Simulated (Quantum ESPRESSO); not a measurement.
# puckered PAs, 1 layer: electron bands

Puckered PAs, 1 layer; a = 4.697 Å and b = 3.507 Å in the plane. The plot shows bands computed with PBE in Quantum ESPRESSO. Dots are the computed points. Zero is the top of the valence band.

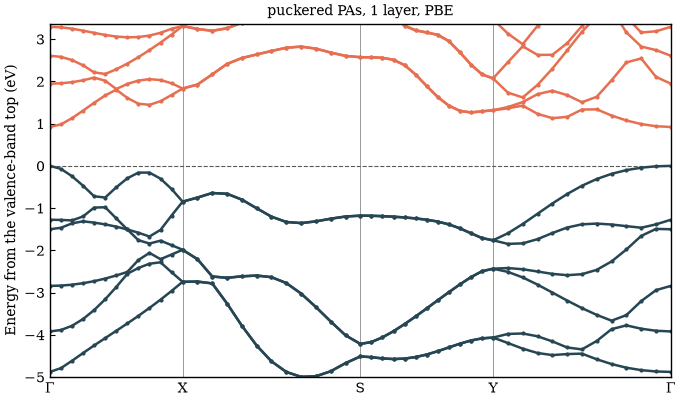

Both band edges lie at Γ on this path. The gap is 0.92 eV and direct on this path, to within 0.01 eV. The top valence bands (6 of them) reach down to −5.0 eV. Gaps from PBE tend to fall short of measured ones, often by a third or more. Spin–orbit coupling isn't included.

| point | highest filled (eV) | lowest empty (eV) | difference (eV) |
| --- | --- | --- | --- |
| Γ | 0.00 | 0.92 | 0.92 |
| X | −0.85 | 1.83 | 2.68 |
| S | −1.18 | 2.57 | 3.75 |
| Y | −1.76 | 1.32 | 3.08 |

Measured cost of this study's runs, whether or not they are used above (Quantum ESPRESSO's pw.x, PBE, AsP, 4 atoms, cutoff 40 Ry), all on 4 MPI ranks of AMD EPYC 9R14 (Zen 4), shared host:

| run | k-mesh | wall time |
| --- | --- | --- |
| SCF | 8×8×1 | 15 s |
| bands at fixed density | – | 25 s |

Each time is that of one step. Some steps read the files of earlier runs, which need not all be listed here.

[This study's Quantum ESPRESSO runs used version 7.5.]
